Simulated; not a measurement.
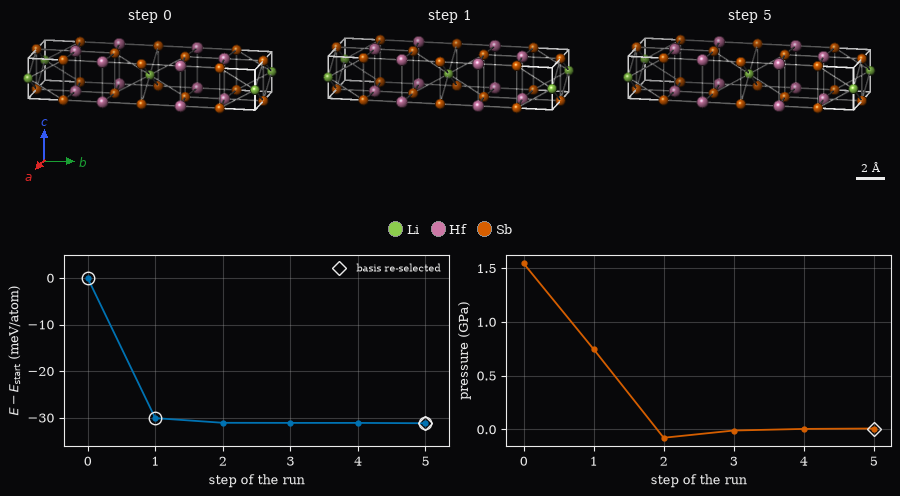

Frames of a relaxation of crystalline LiHf₂Sb₃ (built on the SrCu2O3-65 type type), marked on the history of the run. The picture is a ball-and-stick view of the conventional cell (2 times the calculation's cell), seen slightly off an axis. Lengths and directions refer to the drawn axes.

All numbers below come from DFT, r2SCAN+rVV10, plane waves, PAW. Settings: plane-wave cutoff 500 eV; k-point mesh 4 × 4 × 8; occupations fermi dirac; smearing width 0.03 eV; no spin polarisation; cell and atoms relaxed; force threshold 0.01 eV/Å; at most 120 steps.

**Describe the path.**

Over 4 accepted moves (5 points after the start) the energy falls by 31.2 meV per atom. The largest force component goes from 0.24 to 0.0014 eV/Å. Pressure: 1.54 GPa at the start and 0.01 GPa at the end. At 1 point the geometry stayed and the basis and grid were re-selected for the new cell (energy shift of 0.1 meV per atom at most each time). The largest moves relative to the cell, 0.046 Å, are those of Sb atoms. Largest moves by element: Sb 0.046 Å, Hf 0.037 Å. Li stays in place. Cell: a 5.737 → 5.732 Å (−0.1 %), b 16.851 → 16.742 Å (−0.6 %), c 3.000 → 3.144 Å (+4.8 %). Volume +4.1 %. Some distances before and after: Sb–Sb 3.000 → 3.144 Å, Hf–Hf 3.000 → 3.144 Å, Li–Li 3.000 → 3.144 Å, Li–Sb 3.015 → 3.076 Å. Bond angles that change, for instance: Sb–Hf–Sb 168.8° → 172.1°. The space group stays Cmmm (No. 65). Cost: 2.4 min on 2 threads of Arm Neoverse V2 (shared host), peak memory 1.3 GiB. From step 0 to 1: Sb atoms move most (0.05 Å), volume +3.1 %, energy −30.1 meV per atom. From step 1 to 5: volume +0.9 %, energy −1.1 meV per atom.
